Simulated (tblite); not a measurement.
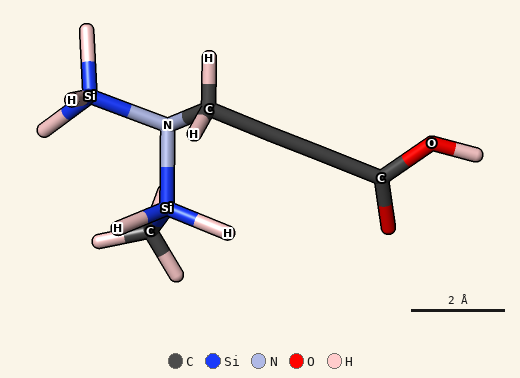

*The structure as given in the input (stick view, seen at a tilt).*

# Run report: C5H11NO2Si2, geometry relaxation (part 1 of 3)

- system: C5H11NO2Si2, SMILES C[SiH2]N([SiH3])CC#CC(=O)O
- method: GFN2-xTB geometry optimisation, gas phase (tblite 0.8.0)

It belongs to a series of runs on one base structure; here: H on Si replaced by CH3.

### Input file
```
{"job": {"kind": "relax", "xc": "GFN2-xTB", "basis": "xTB"}, "charge": 0, "multiplicity": 1}
C     -2.366500    -1.031000    -0.716000
Si    -1.306000    -0.212300     0.567100
N     -0.400900     1.100700    -0.237000
Si    -1.409900     2.588400    -0.321100
C      0.820800     1.276200     0.508200
C      1.543100    -0.011600     0.434600
C      2.148200    -1.054100     0.362700
C      2.855500    -2.310000     0.266800
O      2.261400    -3.425800     0.192300
O      4.244900    -2.223100     0.250400
H     -3.406800    -0.606800    -0.665000
H     -1.886000    -0.838500    -1.694000
H     -2.435600    -2.131200    -0.485400
H     -2.096900     0.436600     1.641800
H     -0.356000    -1.169500     1.190400
H     -2.813700     2.316600    -0.636800
H     -1.345400     3.299300     0.972900
H     -0.903000     3.497400    -1.367600
H      1.417200     2.120900     0.108400
H      0.584900     1.412600     1.599900
H      4.841600    -3.017900     0.181500
```

The first line tells a small driver script what to run in tblite; the rest is the geometry in Å.

Machine: 1 CPU thread, shared host.

Launched with:
```bash
OMP_NUM_THREADS=1 python <driver script> task.json out
```

### What the program printed
```
step      E/eV     max force
  0    -837.34063    4.214
  1    -837.59446    4.545
  2    -837.79151    1.343
  3    -837.87755    1.838
  4    -837.96787    1.660
  5    -838.01776    0.471
  6    -838.05825    0.583
  7    -838.10177    0.954
  8    -838.14897    0.841
  9    -838.18346    0.361
 10    -838.20661    0.369
 11    -838.22832    0.466
 12    -838.25329    0.588
 13    -838.27929    0.453
 14    -838.30358    0.351
 15    -838.32446    0.344
 16    -838.34253    0.349
 17    -838.35471    0.233
 18    -838.36167    0.174
 19    -838.36678    0.166
 20    -838.37161    0.188
 21    -838.37679    0.244
 22    -838.38166    0.208
 23    -838.38520    0.124
 24    -838.38744    0.134
 25    -838.38910    0.110
 26    -838.39064    0.106
 27    -838.39225    0.091
 28    -838.39390    0.098
 29    -838.39529    0.094
 30    -838.39629    0.084
 31    -838.39705    0.063
 32    -838.39785    0.094
 33    -838.39890    0.117
 34    -838.40015    0.108
 35    -838.40136    0.067
 36    -838.40235    0.065
 37    -838.40317    0.064
 38    -838.40393    0.068
 39    -838.40470    0.063
 40    -838.40542    0.061
 41    -838.40603    0.051
 42    -838.40653    0.052
 43    -838.40706    0.061
 44    -838.40772    0.070
 45    -838.40861    0.076
 46    -838.40954    0.078
 47    -838.41024    0.060
 48    -838.41071    0.050
 49    -838.41115    0.047
 50    -838.41163    0.063
 51    -838.41218    0.070
 52    -838.41277    0.051
 53    -838.41343    0.055
 54    -838.41426    0.060
 55    -838.41527    0.065
 56    -838.41621    0.055
 57    -838.41692    0.062
 58    -838.41753    0.060
 59    -838.41803    0.046
 60    -838.41846    0.048
 61    -838.41891    0.050
 62    -838.41948    0.069
 63    -838.42023    0.076
 64    -838.42119    0.087
 65    -838.42180    0.117
 66    -838.42290    0.074
 67    -838.42380    0.101
 68    -838.42618    0.098
 69    -838.42769    0.098
 70    -838.42933    0.093
 71    -838.43078    0.139
 72    -838.43291    0.181
 73    -838.43577    0.181
 74    -838.43922    0.143
 75    -838.42577    0.682
 76    -838.44243    0.086
 77    -838.44351    0.059
 78    -838.44520    0.216
 79    -838.44654    0.097
 80    -838.44865    0.066
 81    -838.45275    0.096
 82    -838.45431    0.145
 83    -838.45607    0.091
 84    -838.45677    0.096
 85    -838.45824    0.071
 86    -838.45939    0.066
 87    -838.46083    0.113
 88    -838.46192    0.123
 89    -838.46289    0.093
 90    -838.46347    0.207
 91    -838.46489    0.080
 92    -838.46621    0.075
 93    -838.46748    0.110
 94    -838.46810    0.071
 95    -838.46854    0.057
 96    -838.46890    0.037
 97    -838.46917    0.052
 98    -838.46961    0.074
 99    -838.47009    0.084
100    -838.47057    0.080
101    -838.47100    0.075
102    -838.47137    0.047
103    -838.47166    0.052
104    -838.47195    0.047
105    -838.47224    0.047
106    -838.47266    0.092
107    -838.47307    0.069
108    -838.47368    0.089
109    -838.47451    0.061
110    -838.47493    0.058
111    -838.47542    0.058
112    -838.47585    0.061
113    -838.47637    0.050
114    -838.47685    0.050
115    -838.47741    0.060
116    -838.47815    0.064
117    -838.47906    0.063
118    -838.48004    0.083
119    -838.47702    0.589
120    -838.48139    0.087
121    -838.48205    0.073
122    -838.48281    0.370
123    -838.48454    0.063
124    -838.48530    0.070
125    -838.48618    0.334
126    -838.48836    0.100
127    -838.48931    0.109
128    -838.49133    0.217
129    -838.49340    0.155
130    -838.49451    0.157
131    -838.49646    0.088
132    -838.49705    0.077
133    -838.49785    0.058
134    -838.49876    0.057
135    -838.49968    0.085
136    -838.50070    0.083
137    -838.50163    0.075
138    -838.50243    0.050
139    -838.50314    0.051
140    -838.50390    0.070
141    -838.50491    0.078
142    -838.50611    0.076
143    -838.50718    0.054
144    -838.50764    0.043
145    -838.50804    0.041
146    -838.50847    0.048
147    -838.50903    0.058
148    -838.50959    0.052
149    -838.51010    0.035
150    -838.51046    0.036
151    -838.51076    0.038
152    -838.51102    0.033
153    -838.51131    0.034
154    -838.51163    0.045
155    -838.51200    0.048
156    -838.51247    0.075
157    -838.51303    0.071
158    -838.51364    0.075
159    -838.51419    0.048
160    -838.51467    0.053
161    -838.51515    0.071
162    -838.51559    0.056
163    -838.51586    0.099
164    -838.51629    0.083
165    -838.51672    0.044
166    -838.51718    0.055
167    -838.51755    0.062
168    -838.51782    0.054
169    -838.51805    0.038
170    -838.51828    0.034
171    -838.51848    0.030
172    -838.51862    0.025
173    -838.51872    0.023
174    -838.51883    0.022
175    -838.51897    0.023
176    -838.51915    0.027
177    -838.51935    0.036
178    -838.51950    0.031
179    -838.51958    0.023
180    -838.51963    0.015
181    -838.51967    0.020
182    -838.51971    0.023
183    -838.51978    0.021
184    -838.51987    0.029
185    -838.51996    0.025
186    -838.52003    0.014
187    -838.52007    0.013
188    -838.52011    0.013
189    -838.52015    0.015
190    -838.52020    0.013
191    -838.52025    0.021
192    -838.52031    0.023
193    -838.52040    0.026
194    -838.52052    0.033
195    -838.52068    0.040
196    -838.52086    0.037
197    -838.52105    0.033
198    -838.52124    0.028
199    -838.52144    0.066
200    -838.52164    0.038
201    -838.52185    0.064
202    -838.52207    0.051
203    -838.52229    0.030
204    -838.52251    0.036
205    -838.52274    0.048
206    -838.52292    0.031
207    -838.52311    0.034
208    -838.52328    0.030
209    -838.52347    0.050
210    -838.52362    0.033
211    -838.52375    0.028
212    -838.52386    0.037
213    -838.52395    0.019
214    -838.52404    0.018
215    -838.52415    0.028
216    -838.52430    0.031
217    -838.52452    0.039
218    -838.52472    0.025
219    -838.52484    0.045
220    -838.52495    0.025
221    -838.52506    0.048
222    -838.52526    0.026
223    -838.52541    0.030
224    -838.52558    0.042
225    -838.52573    0.032
226    -838.52590    0.038
227    -838.52607    0.029
228    -838.52623    0.030
229    -838.52637    0.026
230    -838.52647    0.032
231    -838.52658    0.019
232    -838.52673    0.025
233    -838.52686    0.026
234    -838.52703    0.027
235    -838.52720    0.027
236    -838.52738    0.025
237    -838.52757    0.028
238    -838.52778    0.034
239    -838.52798    0.031
240    -838.52819    0.031
241    -838.52845    0.040
242    -838.52878    0.050
243    -838.52927    0.096
244    -838.52996    0.088
245    -838.53141    0.124
246    -838.53363    0.153
247    -838.53489    0.195
248    -838.53568    0.331
249    -838.52910    0.991
250    -838.53869    0.103
251    -838.53942    0.112
252    -838.54040    0.085
253    -838.54242    0.082
254    -838.54367    0.105
255    -838.54561    0.106
256    -838.54719    0.103
257    -838.54865    0.113
258    -838.54925    0.068
259    -838.54990    0.059
260    -838.55045    0.088
261    -838.55072    0.051
262    -838.55092    0.033
263    -838.55102    0.028
264    -838.55111    0.024
265    -838.55119    0.024
266    -838.55129    0.034
267    -838.55134    0.033
268    -838.55145    0.031
269    -838.55153    0.022
270    -838.55160    0.025
271    -838.55168    0.017
272    -838.55177    0.018
273    -838.55186    0.018
274    -838.55193    0.025
275    -838.55198    0.021
276    -838.55204    0.018
277    -838.55210    0.024
278    -838.55215    0.021
279    -838.55218    0.014
280    -838.55220    0.008
```

### Trajectory as extended XYZ (Å, eV, eV/Å), 23 of the 281 frames kept, from step=0 to step=280
```
21
Properties=species:S:1:pos:R:3:forces:R:3 step=0 energy=-837.34063
C    -2.3665   -1.0310   -0.7160   -0.9120  -0.5850  -0.2110
Si   -1.3060   -0.2123    0.5671    0.3650   0.2160   0.4940
N    -0.4009    1.1007   -0.2370   -1.6040   0.6250   0.5890
Si   -1.4099    2.5884   -0.3211    0.5010  -0.1790  -0.3090
C     0.8208    1.2762    0.5082    0.4670  -0.9340   0.4030
C     1.5431   -0.0116    0.4346    0.6200   0.8620  -0.0670
C     2.1482   -1.0541    0.3627    0.8640  -0.2180  -0.1230
C     2.8555   -2.3100    0.2668   -0.3550  -3.8400  -0.3200
O     2.2614   -3.4258    0.1923    1.9990   3.7010   0.2580
O     4.2449   -2.2231    0.2504   -1.0640   0.3360   0.0600
H    -3.4068   -0.6068   -0.6650    1.0910  -0.5370  -0.4030
H    -1.8860   -0.8385   -1.6940   -0.7300  -0.4300   0.4390
H    -2.4356   -2.1312   -0.4854    0.0320   1.2190  -0.5710
H    -2.0969    0.4366    1.6418    0.0670  -0.2460   0.0310
H    -0.3560   -1.1695    1.1904   -0.5050   0.2900  -0.0960
H    -2.8137    2.3166   -0.6368    0.1610  -0.1870   0.0380
H    -1.3454    3.2993    0.9729    0.0060  -0.0930  -0.1010
H    -0.9030    3.4974   -1.3676    0.1720  -0.2780   0.1540
H     1.4172    2.1209    0.1084   -0.1490  -0.5190   0.2910
H     0.5849    1.4126    1.5999    0.4980   0.2950  -0.6180
H     4.8416   -3.0179    0.1815   -1.5230   0.5020   0.0640
21
Properties=species:S:1:pos:R:3:forces:R:3 step=13 energy=-838.27929
C    -2.4255   -1.0397   -0.7433   -0.0580  -0.0040   0.0350
Si   -1.4186   -0.2418    0.6393    0.1130   0.1110   0.2500
N    -0.5005    1.1232    0.0230    0.0880  -0.0560   0.1380
Si   -1.3439    2.5991   -0.3038   -0.1220   0.0770   0.1620
C     0.8570    1.2738    0.5245    0.0670  -0.2120   0.0280
C     1.6276    0.0616    0.3667   -0.0170   0.1990  -0.0220
C     2.2133   -0.9858    0.2980    0.3880  -0.0330  -0.0490
C     2.9081   -2.2360    0.2423   -0.2990  -0.3390  -0.0210
O     2.3488   -3.3059    0.1973    0.0150   0.0920  -0.0240
O     4.2426   -2.1322    0.2565   -0.0380   0.0720  -0.0360
H    -3.4354   -0.6648   -0.7839   -0.2310   0.1780   0.0420
H    -1.9969   -0.9093   -1.7244    0.2130   0.1210  -0.1620
H    -2.4985   -2.1017   -0.5704    0.0050  -0.2480   0.0960
H    -2.2282    0.2687    1.7723   -0.0810  -0.1440  -0.1560
H    -0.4599   -1.1762    1.2173    0.0030  -0.0920  -0.0080
H    -2.6957    2.2115   -0.6589   -0.1240  -0.0050  -0.0980
H    -1.3519    3.3816    0.9387   -0.0270   0.1680  -0.0120
H    -0.6962    3.3565   -1.3631    0.2000   0.0030  -0.1080
H     1.3807    2.0957    0.0123   -0.2150  -0.1210   0.0840
H     0.8647    1.4716    1.6130   -0.0360   0.1940  -0.1700
H     4.5995   -3.0328    0.2008    0.1540   0.0390   0.0320
21
Properties=species:S:1:pos:R:3:forces:R:3 step=25 energy=-838.38910
C    -2.4376   -1.0306   -0.7284   -0.0110  -0.0110  -0.0390
Si   -1.4462   -0.2912    0.7128   -0.0200  -0.0340  -0.0980
N    -0.5474    1.1193    0.1892   -0.0260   0.0370  -0.0140
Si   -1.3368    2.5966   -0.2657   -0.0060   0.0230  -0.0630
C     0.8549    1.2692    0.5398   -0.0080   0.0070   0.0200
C     1.6413    0.0739    0.3633   -0.0490  -0.0980  -0.0040
C     2.2765   -0.9426    0.2440    0.0040   0.0090   0.0150
C     2.9141   -2.2264    0.2033    0.0430   0.0200  -0.0050
O     2.3157   -3.2701    0.1727    0.0270  -0.0530  -0.0250
O     4.2525   -2.1386    0.2290   -0.0050   0.0060   0.0060
H    -3.4404   -0.6165   -0.7886    0.0390   0.0230   0.0250
H    -1.9632   -0.8757   -1.6933    0.0520   0.0260   0.0490
H    -2.5413   -2.1028   -0.5866   -0.0130   0.0330   0.0030
H    -2.3860    0.1150    1.7703    0.0270  -0.0090   0.0650
H    -0.4759   -1.2527    1.2239    0.0100   0.0040   0.0540
H    -2.6673    2.2270   -0.7207   -0.0260   0.0080  -0.0110
H    -1.3968    3.5384    0.8631   -0.0160  -0.0120   0.0090
H    -0.5308    3.2187   -1.3229    0.0140  -0.0380  -0.0070
H     1.2959    2.0637   -0.0731   -0.0120   0.0080   0.0060
H     0.9621    1.5673    1.5934    0.0170   0.0390   0.0330
H     4.6477   -3.0250    0.2286   -0.0410   0.0140  -0.0180
21
Properties=species:S:1:pos:R:3:forces:R:3 step=38 energy=-838.40393
C    -2.4199   -1.0060   -0.7237    0.0080   0.0130   0.0150
Si   -1.4506   -0.3020    0.7468   -0.0140   0.0090   0.0540
N    -0.5767    1.1228    0.2197    0.0040  -0.0570  -0.0100
Si   -1.3493    2.5921   -0.2915    0.0120  -0.0530   0.0240
C     0.8321    1.2538    0.5534   -0.0160   0.0040   0.0060
C     1.5988    0.0407    0.3893   -0.0100   0.0200   0.0040
C     2.2587   -0.9594    0.2634    0.0120   0.0290   0.0120
C     2.9209   -2.2295    0.1897   -0.0230  -0.0070  -0.0090
O     2.3429   -3.2830    0.1114    0.0320  -0.0280  -0.0200
O     4.2571   -2.1219    0.2342   -0.0250   0.0070   0.0050
H    -3.4011   -0.5504   -0.8097   -0.0110   0.0150   0.0080
H    -1.9016   -0.8483   -1.6643    0.0400   0.0060   0.0040
H    -2.5665   -2.0744   -0.6047   -0.0150   0.0000   0.0210
H    -2.3668    0.0744    1.8417    0.0120  -0.0010  -0.0490
H    -0.4691   -1.2486    1.2784   -0.0490   0.0280  -0.0380
H    -2.6822    2.2514   -0.7667    0.0100  -0.0310  -0.0060
H    -1.4307    3.5516    0.8216    0.0100   0.0060  -0.0200
H    -0.4984    3.1540   -1.3458   -0.0030   0.0180  -0.0150
H     1.2814    2.0229   -0.0860    0.0010   0.0110   0.0200
H     0.9539    1.5814    1.5974    0.0300  -0.0060   0.0030
H     4.6582   -3.0047    0.1998   -0.0060   0.0160  -0.0090
21
Properties=species:S:1:pos:R:3:forces:R:3 step=51 energy=-838.41218
C    -2.4133   -0.9767   -0.7049   -0.0100  -0.0100  -0.0220
Si   -1.4655   -0.2948    0.7876   -0.0170  -0.0170  -0.0660
N    -0.5754    1.1112    0.2430    0.0080   0.0090  -0.0170
Si   -1.3468    2.5608   -0.3195    0.0190   0.0070  -0.0040
C     0.8311    1.2478    0.5792   -0.0120  -0.0040   0.0150
C     1.5932    0.0326    0.4087    0.0060   0.0160   0.0240
C     2.2294   -0.9828    0.2856   -0.0030   0.0260  -0.0160
C     2.9155   -2.2372    0.1683   -0.0130   0.0130  -0.0090
O     2.3731   -3.3023    0.0249    0.0090   0.0120  -0.0110
O     4.2472   -2.0922    0.2458   -0.0060  -0.0120  -0.0090
H    -3.3707   -0.4827   -0.8424    0.0250   0.0040   0.0110
H    -1.8375   -0.8436   -1.6168   -0.0230  -0.0280   0.0020
H    -2.6087   -2.0380   -0.5874   -0.0050   0.0220   0.0130
H    -2.3868    0.0906    1.8677   -0.0110   0.0180   0.0180
H    -0.4982   -1.2610    1.2976    0.0040  -0.0010   0.0340
H    -2.6694    2.1858   -0.7996    0.0200   0.0110   0.0070
H    -1.4335    3.5468    0.7697   -0.0190   0.0080  -0.0180
H    -0.4970    3.1192   -1.3805   -0.0180  -0.0350   0.0160
H     1.2782    2.0196   -0.0601    0.0000  -0.0230   0.0430
H     0.9533    1.5734    1.6245    0.0260  -0.0130  -0.0160
H     4.6731   -2.9596    0.1630    0.0210  -0.0040   0.0070
```

Time and hardware: the GFN2-xTB geometry optimisation behind this (21 atoms in its input) took 5.2 s on one thread of Arm Neoverse N1, with a peak memory of 0.18 GiB. The machine was shared, so the time is rough.
